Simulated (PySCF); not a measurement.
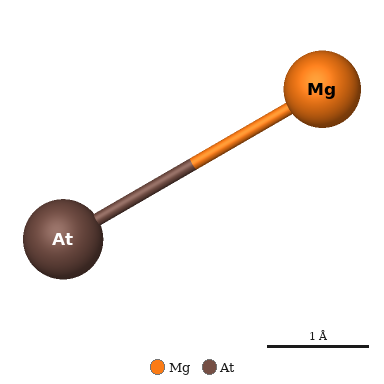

A diatomic species, drawn at its r2SCAN/aug-cc-pVDZ(-PP) bond length. State: charge −1, singlet. Program: PySCF 2.14.0; Mg aug-cc-pVDZ, At aug-cc-pVDZ-PP with ECP60; scalar-relativistic core potentials.

Give the equilibrium distance, the harmonic wavenumber and the dissociation energy to ground-configuration atoms with B2PLYP/aug-cc-pVDZ(-PP); r2SCAN/aug-cc-pVDZ(-PP).

The species is MgAt⁻.

```
                  level  r_e (Å)  ω_e (cm⁻¹)  D_e (eV)
B2PLYP/aug-cc-pVDZ(-PP)    3.075         138      0.56
r2SCAN/aug-cc-pVDZ(-PP)    3.020         154      0.73
```
